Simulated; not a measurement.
**AgAuSe$_{2}$: single-point calculation**

AgAuSe$_{2}$ (R-3m, 8 atoms in the cell), computed with DFT PBEsol+U, scalar-relativistic, plane waves, PAW, Ueff = 2 eV on Au atom 2 d; Ueff = 2 eV on Au atom 6 d, spin-polarised.

The structure was built on a prototype by a generator; it need not be a known phase. It belongs to a series of runs on one base structure; here: total moment locked at zero, no site moments. Figures and captions count atoms from 1; the log counts them from 0 in places.

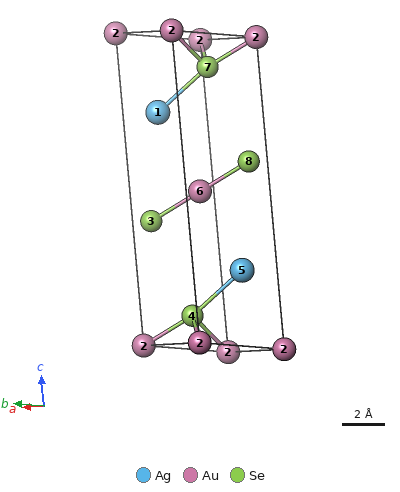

Fig. 1: The structure as given in the input (ball-and-stick view of the reduced cell, seen at an oblique angle; atoms are numbered from 1 in the order of the input). An atom can appear more than once, as a periodic image.

## Input file
```yaml
crystal:
  lattice:
    - [2.06276648, -1.19093878, 14.97725892]
    - [-2.06276648, -1.19093878, 14.97725892]
    - [0.0, -4.76375512, 14.97725892]
  atoms:
    - { symbol: Ag, position: [0.5, 0.5, 0.75] }
    - { symbol: Au, position: [0.0, 0.0, 0.0] }
    - { symbol: Se, position: [0.2667, 0.2667, 0.86665] }
    - { symbol: Se, position: [0.7333, 0.7333, 0.63335] }
    - { symbol: Ag, position: [0.5, 0.5, 0.25] }
    - { symbol: Au, position: [0.0, 0.0, 0.5] }
    - { symbol: Se, position: [0.2667, 0.2667, 0.36665] }
    - { symbol: Se, position: [0.7333, 0.7333, 0.13335] }
basis:
  ecutwfc: 420
  ecutrho_ratio: 4
kpoints:
  mp_grid: { grid: [5, 5, 5] }
hamiltonian:
  xc: pbesol
  hubbard:
    sites: [{ site: 1, l: d, u_eff: 2.0 }, { site: 5, l: d, u_eff: 2.0 }]
scf:
  occupations: { method: gaussian, width: 0.05 }
  lower_state_search: "off"
  max_iter: 150
output:
  forces: true
  stress: true
  eigenvalues: true
  populations: true
  hubbard: { sites: [{ site: 1, l: d }, { site: 5, l: d }] }
magnetization:
  spin_polarized: true
  initial_magnetization: 0.0
  spin_locking: { lock_magnetization: hard }
```

Run on 4 threads of Arm Neoverse V1, 24 GiB of memory available, shared host.

Command:
```bash
dft run input.yaml --threads 4 --pin off --max-ram 6144MiB --backend cpu --events-out ev --progress --plain --runs-dir out
```

## Log
```
Warning: output.stress: scf.convergence.dr2_threshold = 1e-7 eV (the SCF's general default) is looser than the 8e-10 eV advised for a printed stress (1e-10 eV for each atom of the cell: 8). What an SCF threshold leaves in a stress goes as its square root, and in the free energy as the threshold itself, and one threshold admits the most on a small cell: of the crystals measured, under no hybrid functional and no lock of the moments, on runs that ended without the residual-converged pass, on stresses that held no estimate of that error, the worst erred by over 100 MPa in a component at 1e-7 eV an atom and by under 5 at 1e-10. Set scf.convergence.dr2_threshold to 8e-10 eV or tighter. The threshold is an SCF's pass mark: one that does not reach it within its budget of iterations ends unconverged, or closes short of it on a stop that the run arms, and scf.convergence.dr2_threshold's page says what that costs each kind of run
basis.fft_grid_basis auto: the FFT boxes are laid along the combinations [[1, 0, -1], [0, 1, -1], [1, 1, -1]] of the cell's own vectors, 4.126, 4.126 and 15.165 Å long. The dense box has 30×30×108 points. Along the cell's own vectors, as sized, it would have 108×108×108, 12.96 times as many. Of the 24 symmetry operations that the crystal satisfies within crystal.symmetry.tolerance (time reversal apart; of a slab, those that keep its plane) the dense box along the cell's own vectors carries 24, and the one as laid loses 16 of those. basis.fft_grid_basis: typed keeps the cell's own vectors: state it where this run's energies or levels are differenced outside the engine with another run's, or held beside a run that keeps those vectors.
Ag: projections on atomic orbitals take those of the free atom [Ar 3d10] 4s2 4p6 4d10 5s1, of charge +0.00 (hamiltonian.pseudopotentials.projection_atoms); the dataset's partial waves leave at most 1.2e-5 of an orbital's norm unspanned inside its sphere
Au: projections on atomic orbitals take those of the free atom [Kr 4d10 4f14] 5s2 5p6 5d10 6s1, of charge +0.00 (hamiltonian.pseudopotentials.projection_atoms); the dataset's partial waves leave at most 9.9e-5 of an orbital's norm unspanned inside its sphere
Se: projections on atomic orbitals take those of the free atom [Ar] 3d10 4s2 4p4, of charge +0.00 (hamiltonian.pseudopotentials.projection_atoms); the dataset's partial waves leave at most 2.3e-6 of an orbital's norm unspanned inside its sphere
Engine: dft, aarch64-unknown-linux-gnu
Pseudopotentials: kind: paw
Pseudopotential: Ag, paw, valence charge 19, recommended cutoff 420 eV (normal), Ag.paw
Pseudopotential: Au, paw, valence charge 19, recommended cutoff 420 eV (normal), Au.paw
Pseudopotential: Se, paw, valence charge 16, recommended cutoff 420 eV (normal), Se.paw
Functional definition: PBEsol
  exchange = pbesol_x
  correlation = pbesol_c
Crystal: 8 atoms, lattice volume = 220.761 Å³
Basis set: ecut = 420 eV, 4275 PW (Γ), FFT grids on a1−a3, a2−a3, a1+a2−a3, exchange–correlation on 60×60×216 points (8 copies of the dense FFT grid, shifted against one another)
Bands: 84, of which v1, the nominal top of the filled ones, is band 70 counted from 1 (69 counted from 0)
Symmetry: 24 space group operations
Space group: R-3m (ITA 166), of the structure as read, at distance tolerance 6.0e-5 Å
k-points: 19 of 125
Non-local potential: Ag, projectors of the file, l = 0: 3, l = 1: 2, l = 2: 2, l = 3: 1
Non-local potential: Au, projectors of the file, l = 0: 3, l = 1: 2, l = 2: 2, l = 3: 1
Non-local potential: Se, projectors of the file, l = 0: 2, l = 1: 2, l = 2: 3, l = 3: 1
PAW form: soft (Blöchl's): semilocal exchange-correlation on the pseudo side does not see the compensation charge
PAW frozen core: Ag, regenerated for the run's functional, and the local potential with it (the file was generated under x = pbe(κ = 0.804, μ = 0.2195149727645171), c = pbe(β = 0.06672455060314922))
PAW frozen core: Au, regenerated for the run's functional, and the local potential with it (the file was generated under x = pbe(κ = 0.804, μ = 0.2195149727645171), c = pbe(β = 0.06672455060314922))
PAW frozen core: Se, regenerated for the run's functional, and the local potential with it (the file was generated under x = pbe(κ = 0.804, μ = 0.2195149727645171), c = pbe(β = 0.06672455060314922))
PAW one-centre angular grid: Ag, 590 points (default); XC on 64 Gauss nodes
PAW one-centre angular grid: Au, 590 points (default); XC on 64 Gauss nodes
PAW one-centre angular grid: Se, 590 points (default); XC on 64 Gauss nodes
Initial density: superposition of atomic densities (chi_scale 0.1, normalization cell, long waves kept (reshape's long-wave potential 0.39 eV rms))
Initial wavefunctions: pseudopotential atomic-orbital guess
Functional: x = pbesol(κ = 0.804, μ = 0.12345679012345678), c = pbesol(β = 0.046)
SCF iter   1: F=—  HF=-62762.215911 eV  |F-HF|=—  |Δ(HF+E_count)|=         —  Δρ=5.36e-2 (↑5.36e-2 ↓5.36e-2)  dr2=7.72e1  dr2_m=0.00e0  M=0.000 μB ∫|m|=0.000 μB  β_m=0.30  ethr=3.10e-3  ⟨swp⟩=5.6  Hψ=5154  notcnv=0  defer=9
preconditioner: auto → Kerker (q_TF=auto, 2.529 Å⁻¹)  [metal: Δε(μ)=0.012 eV  Ē_g=8.715 eV  σ=0.050 eV  W_gap=0.13  n_scr=60 (ndim 8)  ℏωp=20.6 eV  f_vac=0.080  D(μ)=5.64/eV (n_scr^D=46)]
spin=Collinear: Kerker preconditioning applied to the charge; magnetization (m = ρ↑ − ρ↓) channel mixes plain (no charge-response kernel on spin).
SCF iter   2: F=—  HF=-62755.448648 eV  |F-HF|=—  |Δ(HF+E_count)|=    6.77e0  Δρ=2.26e-2 (↑2.26e-2 ↓2.26e-2)  dr2=2.36e1  dr2_m=0.00e0  M=0.000 μB ∫|m|=0.000 μB  β_m=0.40  ethr=3.10e-3  ⟨swp⟩=3.0  Hψ=3163  notcnv=0  defer=156
preconditioner: auto → Resta (q_TF=auto, 2.529 Å⁻¹)  ε∞=6.6  [insulator: Δε(μ)=0.095 eV  Ē_g=8.697 eV  σ=0.050 eV  W_gap=0.55  n_scr=60 (ndim 8)  ℏωp=20.6 eV  f_vac=0.087  D(μ)=5.19/eV (n_scr^D=38)  ε∞_Penn≈6.6]
spin=Collinear: Resta preconditioning applied to the charge; magnetization (m = ρ↑ − ρ↓) channel mixes plain (no charge-response kernel on spin).
SCF iter   3: F=—  HF=-62752.138202 eV  |F-HF|=—  |Δ(HF+E_count)|=    3.31e0  Δρ=7.80e-3 (↑7.80e-3 ↓7.80e-3)  dr2=3.52e0  dr2_m=0.00e0  M=0.000 μB ∫|m|=0.000 μB  β_m=0.55  ethr=3.10e-3  ⟨swp⟩=3.0  Hψ=2514  notcnv=0  defer=148
SCF iter   4: F=—  HF=-62751.506573 eV  |F-HF|=—  |Δ(HF+E_count)|=   6.32e-1  Δρ=3.74e-3 (↑3.74e-3 ↓3.74e-3)  dr2=1.64e-1  dr2_m=0.00e0  M=0.000 μB ∫|m|=0.000 μB  β_m=0.58  ethr=2.52e-3  ⟨swp⟩=2.9  Hψ=2025  notcnv=0  defer=147
SCF iter   5: F=—  HF=-62751.483374 eV  |F-HF|=—  |Δ(HF+E_count)|=   2.32e-2  Δρ=1.69e-3 (↑1.69e-3 ↓1.69e-3)  dr2=3.34e-2  dr2_m=0.00e0  M=0.000 μB ∫|m|=0.000 μB  β_m=0.75  ethr=1.17e-4  ⟨swp⟩=2.6  Hψ=2787  notcnv=0  defer=147
SCF iter   6: F=—  HF=-62751.479677 eV  |F-HF|=—  |Δ(HF+E_count)|=   3.70e-3  Δρ=3.46e-4 (↑3.46e-4 ↓3.46e-4)  dr2=2.10e-3  dr2_m=0.00e0  M=0.000 μB ∫|m|=0.000 μB  β_m=0.80  ethr=2.38e-5  ⟨swp⟩=2.0  Hψ=2166  notcnv=0  defer=147
SCF iter   7: F=—  HF=-62751.480163 eV  |F-HF|=—  |Δ(HF+E_count)|=   4.86e-4  Δρ=2.18e-4 (↑2.18e-4 ↓2.18e-4)  dr2=6.47e-4  dr2_m=0.00e0  M=0.000 μB ∫|m|=0.000 μB  β_m=0.80  ethr=1.50e-6  ⟨swp⟩=2.0  Hψ=2550  notcnv=0  defer=147
SCF iter   8: F=—  HF=-62751.480229 eV  |F-HF|=—  |Δ(HF+E_count)|=   6.59e-5  Δρ=8.08e-5 (↑8.08e-5 ↓8.08e-5)  dr2=9.43e-5  dr2_m=0.00e0  M=0.000 μB ∫|m|=0.000 μB  β_m=0.90  ethr=4.62e-7  ⟨swp⟩=2.8  Hψ=2685  notcnv=0  defer=147
SCF iter   9: F=—  HF=-62751.480426 eV  |F-HF|=—  |Δ(HF+E_count)|=   1.98e-4  Δρ=2.49e-5 (↑2.49e-5 ↓2.49e-5)  dr2=6.21e-6  dr2_m=0.00e0  M=0.000 μB ∫|m|=0.000 μB  β_m=0.95  ethr=6.74e-8  ⟨swp⟩=2.0  Hψ=2011  notcnv=0  defer=147
SCF iter  10: F=—  HF=-62751.480427 eV  |F-HF|=—  |Δ(HF+E_count)|=   3.35e-7  Δρ=4.53e-6 (↑4.53e-6 ↓4.53e-6)  dr2=2.90e-7  dr2_m=0.00e0  M=0.000 μB ∫|m|=0.000 μB  β_m=0.98  ethr=4.43e-9  ⟨swp⟩=2.0  Hψ=1913  notcnv=0  defer=147
SCF iter  11: F=-62751.480427 eV  HF=-62751.480427 eV  |F-HF|=1.11e-9  |Δ(HF+E_count)|=   1.36e-7  Δρ=1.42e-6 (↑1.42e-6 ↓1.42e-6)  dr2=1.95e-8  dr2_m=0.00e0  M=0.000 μB ∫|m|=0.000 μB  ethr=7.14e-11  ⟨swp⟩=11.2  Hψ=6867  notcnv=0
SCF 1 converged in 11 iterations: F = -62751.480427 eV  dr2 = 1.95e-8
  greatest PAW one-centre occupation: 1.001 electrons in one spin orbital (limit 2), on the Au atom at site 5 (counted from 0), in its partial waves of l = 0
```

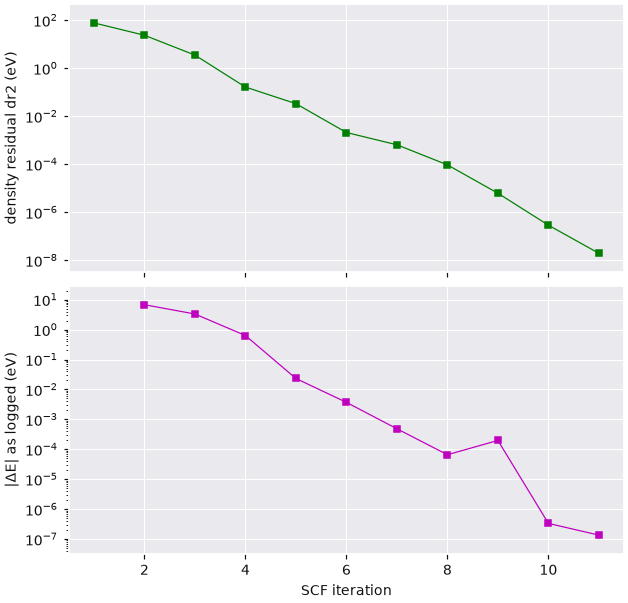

Fig. 2: Convergence of the self-consistent field: density residual dr2 and size of the energy change against the SCF iteration. The residual falls at every step.

```
SCF converged after 11 iterations
Stability checked in part: among states of this total moment the steps that led to this state did not find it unstable. No probe was made; neither looks for a lower state of another moment (fixed_total_moment; see scf.lower_state_search)
Magnetization: 0.0000 μB (70.0000 up, 70.0000 down)
Absolute magnetization: 0.0000 μB (∫|ρ↑−ρ↓|)
Spin contamination: 0.0000 ħ² per cell (⟨S²⟩ above its minimum at these occupations)
Per-site moments (μB) at R_I (Å): [(0.0, 1.3508268109998018), (0.0, 1.1604586884523005), (0.0, 1.1604586884523014), (0.0, 1.1604586884523005), (0.0, 1.3508268109998032), (0.0, 1.160458688452301), (0.0, 1.1604586884523018), (0.0, 1.160458688452301)]
Free energy (F): -62751.480427 eV
Harris-Foulkes:  -62751.480427 eV  (|F-HF|=1.11e-9)
Internal energy: -62751.475149 eV  (E = F + TS)
E sigma→0 (E₀):  -62751.477788 eV
Entropy (-TS):   -0.005278 eV (-0.660 meV/atom)
Fermi energy:    7.702270 (↑ 7.702270, ↓ 7.702270) eV
--- Per-component energies (eV) ---
  E_band       = -3211.914460
  E_kinetic    = 2711.547029
  E_local      = -21460.482052  (includes V_loc(G=0)·N_el)
  E_nonlocal   = -2037.273194
  E_hartree    = 9836.464024
  E_xc         = -1214.164098
  E_vxc        = -1384.052169  (∫ρ·V_xc dr)
  E_hubbard    = 0.722269  (on-site DFT+U / exact-exchange correction)
  E_vhub       = -17.768960  (the Hubbard potential's part of the band-sum identity)
  E_paw        = -34282.330969  (= ΣΔE_a)
  E_vpaw       = -696.825248  (= ΣTr[D̂ρ^β])
  E_aug_tail   = 0.000952  (compensation charges beyond the density's cutoff)
  E_ewald      = -16311.257347
  E_core_change = 5.298238  (= ΣΔE_core)
  E_smearing   = -0.005278  (= −TS)
  E_closure    = -0.000000  (closes the sum)
  Σ components = -62751.480427   (vs F -62751.480427, Δ=0.00e0)
--- Forces (eV/Å), atoms counted from 1 ---
  atom   1  Ag     0.00000000     0.00000000     0.00000000
  atom   2  Au     0.00000000    -0.00000000     0.00000000
  atom   3  Se     0.00000000     0.00000000     0.17452557
  atom   4  Se     0.00000000    -0.00000000    -0.17452557
  atom   5  Ag     0.00000000     0.00000000     0.00000000
  atom   6  Au     0.00000000    -0.00000000     0.00000000
  atom   7  Se     0.00000000     0.00000000     0.17452557
  atom   8  Se     0.00000000    -0.00000000    -0.17452557
  max |Σ_I F_I| component: 1.11e-16 eV/Å
--- Stress (GPa, compression-positive) ---
      -11.532171       0.000000       0.000000
        0.000000     -11.532171       0.000000
        0.000000       0.000000     -12.304137
  P = ⅓ Tr σ = -11.7895 GPa (-117.895 kbar)
--- Band table (eV; the first three rows and the last of 38) ---
  k-point 0 ↑: bands = ["-96.9811", "-96.9811", "-82.8099", "-82.8098", "-48.3849", "-48.3849", "-48.3849", "-48.3849", "-48.3484", "-48.3484", "-46.3495", "-46.3495", "-46.3400", "-46.3400", "-46.3400", "-46.3400", "-39.9174", "-39.9174", "-39.9174", "-39.9174", "-39.9164", "-39.9164", "-39.9164", "-39.9164", "-39.9160", "-39.9160", "-39.9160", "-39.9160", "-39.9125", "-39.9125", "-39.9125", "-39.9125", "-39.9124", "-39.9124", "-39.9124", "-39.9124", "-5.1490", "-5.1041", "-4.4533", "-4.3884", "2.5153", "2.7845", "2.8052", "2.8052", "2.8182", "2.8182", "3.6686", "3.6686", "3.6730", "3.6730", "4.3691", "4.4767", "4.5903", "4.5903", "4.6442", "4.6442", "4.7753", "4.7753", "4.7838", "4.7838", "4.8382", "4.9540", "5.1814", "6.7099", "7.1235", "7.1235", "7.2999", "7.2999", "7.6539", "8.3645", "8.3645", "8.5343", "8.5343", "10.1866", "10.1868", "11.6721", "12.5860", "12.6106", "14.3383", "14.3383", "14.9575", "14.9575", "15.1422", "16.2823"]
  k-point 1 ↑: bands = ["-96.9811", "-96.9811", "-82.8098", "-82.8098", "-48.3854", "-48.3854", "-48.3851", "-48.3851", "-48.3484", "-48.3484", "-46.3495", "-46.3495", "-46.3403", "-46.3403", "-46.3401", "-46.3401", "-39.9174", "-39.9174", "-39.9174", "-39.9173", "-39.9164", "-39.9164", "-39.9163", "-39.9163", "-39.9161", "-39.9161", "-39.9161", "-39.9161", "-39.9125", "-39.9125", "-39.9125", "-39.9125", "-39.9124", "-39.9124", "-39.9124", "-39.9124", "-4.9446", "-4.9106", "-4.4273", "-4.3846", "2.7518", "2.7873", "2.9189", "2.9299", "2.9307", "2.9976", "3.4873", "3.4976", "3.6301", "3.6353", "4.2092", "4.3126", "4.5567", "4.6323", "4.6490", "4.6715", "4.7030", "4.7221", "4.7879", "4.7971", "4.8367", "5.0708", "5.6185", "5.6620", "6.4341", "6.8590", "7.0132", "7.0476", "7.1598", "7.2945", "8.2124", "8.4073", "9.4446", "10.3218", "11.2265", "11.3597", "12.8454", "13.2058", "13.8940", "14.4506", "14.5517", "15.0251", "15.2372", "15.3437"]
  k-point 2 ↑: bands = ["-96.9811", "-96.9811", "-82.8098", "-82.8098", "-48.3860", "-48.3860", "-48.3853", "-48.3853", "-48.3483", "-48.3483", "-46.3495", "-46.3495", "-46.3408", "-46.3408", "-46.3402", "-46.3402", "-39.9173", "-39.9173", "-39.9173", "-39.9173", "-39.9163", "-39.9163", "-39.9163", "-39.9163", "-39.9162", "-39.9162", "-39.9161", "-39.9161", "-39.9125", "-39.9125", "-39.9124", "-39.9124", "-39.9123", "-39.9123", "-39.9123", "-39.9123", "-4.5529", "-4.5502", "-4.3942", "-4.3929", "2.5582", "2.6135", "2.9991", "3.0114", "3.1518", "3.1923", "3.5830", "3.6170", "3.8088", "3.8182", "4.0373", "4.2614", "4.3421", "4.4669", "4.5939", "4.6581", "4.6787", "4.7033", "4.7145", "4.9005", "4.9046", "4.9111", "5.0578", "5.4708", "5.8110", "6.1835", "6.2084", "6.3747", "7.2787", "7.9476", "8.1960", "8.3627", "9.0673", "9.3073", "11.1507", "11.4663", "11.9445", "12.1160", "13.8199", "14.0054", "14.5506", "14.8699", "15.1744", "15.2534"]
  k-point 18 ↓: bands = ["-96.9811", "-96.9811", "-82.8099", "-82.8098", "-48.3849", "-48.3849", "-48.3849", "-48.3849", "-48.3484", "-48.3484", "-46.3495", "-46.3495", "-46.3400", "-46.3400", "-46.3400", "-46.3400", "-39.9174", "-39.9174", "-39.9174", "-39.9174", "-39.9164", "-39.9164", "-39.9164", "-39.9164", "-39.9160", "-39.9160", "-39.9160", "-39.9160", "-39.9125", "-39.9125", "-39.9125", "-39.9125", "-39.9124", "-39.9124", "-39.9124", "-39.9124", "-5.1343", "-5.1205", "-4.4300", "-4.4100", "2.6005", "2.6832", "2.8096", "2.8096", "2.8137", "2.8137", "3.6701", "3.6701", "3.6715", "3.6715", "4.3935", "4.4240", "4.6088", "4.6088", "4.6254", "4.6254", "4.7781", "4.7781", "4.7807", "4.7807", "4.8446", "4.8614", "5.6509", "6.0483", "7.1803", "7.1803", "7.2344", "7.2344", "8.4278", "8.4278", "8.4534", "8.4799", "8.4799", "9.0309", "11.1500", "11.4621", "12.5447", "12.5571", "14.5011", "14.5011", "14.6797", "14.6797", "15.4096", "15.7051"]
Occupation matrices written to [file]
--- Löwdin populations: 8 sites ---
  site symbol       q [e]    m [muB]
     0     Ag     18.5801     0.0000
     1     Au     18.4291     0.0000
     2     Se     16.3885     0.0000
     3     Se     16.3885     0.0000
     4     Ag     18.5801     0.0000
     5     Au     18.4291     0.0000
     6     Se     16.3885     0.0000
     7     Se     16.3885     0.0000
  spilling = 0.003054 (of n_electrons = 140.000000)
--- Occupation matrices: 2 shells (run DFT+U table (all-electron-ortho-atomic); ε = 4.40e-4) ---
  Au1 d_5D: site group D3d (-3m)
  Au1 d_5D up     Tr n = 4.8034  λ = 0.911 0.911 0.994 0.994 0.994  [2× xz 0.31 (Eg 1.00) Eg(1.00) | 3× z2 0.33 (T2g 1.00) Eg(0.67)]
  Au1 d_5D dn     Tr n = 4.8034  λ = 0.911 0.911 0.994 0.994 0.994  [2× xz 0.31 (Eg 1.00) Eg(1.00) | 3× z2 0.33 (T2g 1.00) Eg(0.67)]
  Au5 d_5D: site group D3d (-3m)
  Au5 d_5D up     Tr n = 4.8034  λ = 0.911 0.911 0.994 0.994 0.994  [2× xz 0.31 (Eg 1.00) Eg(1.00) | 3× z2 0.33 (T2g 1.00) Eg(0.67)]
  Au5 d_5D dn     Tr n = 4.8034  λ = 0.911 0.911 0.994 0.994 0.994  [2× xz 0.31 (Eg 1.00) Eg(1.00) | 3× z2 0.33 (T2g 1.00) Eg(0.67)]
  Tr n, λ and their labels are of the run-group-symmetrised matrices; stabiliser: 48 of 48 elements of G0×{1,Θ} (closed), max defect 2.3e-15 at τ = 9.3e-5
```

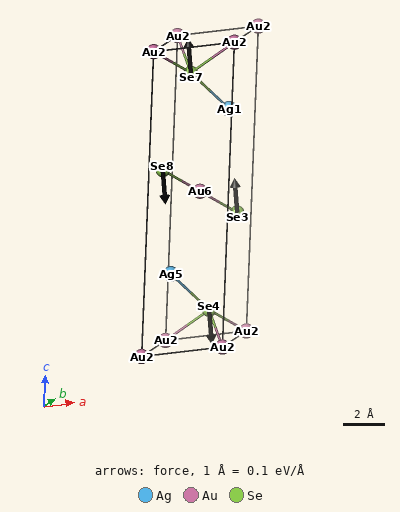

Fig. 3: Forces on the atoms as black arrows (ball-and-stick view of the reduced cell, seen slightly off an axis; atoms are numbered from 1 in the order of the input). The largest act on all 4 Se atoms (0.17 eV/Å). The geometry is not a stationary point of this energy.

## Summary

- outcome: converged
- space group (tolerance 0.01 Å): R-3m (166)
- electrons treated: 140
- free energy: −62751.4804 eV
- Fermi energy: 7.702 eV
- gap on the k-point mesh: none (metallic)
- net moment of the cell: 0.00 μB
- integrated absolute moment: 0.00 μB
- pressure: −11.79 GPa
- largest force (length of the vector): 0.175 eV/Å
- wall time: 9.5 s (CPU time 36 s)
- peak memory: 1.1 GiB

## Remarks

Warnings of the run: the SCF threshold is looser than advised for the printed stress. Spin–orbit coupling is left out, which matters for Au. The cell is under a tension of 11.8 GPa at this level, so it is not at its equilibrium volume.
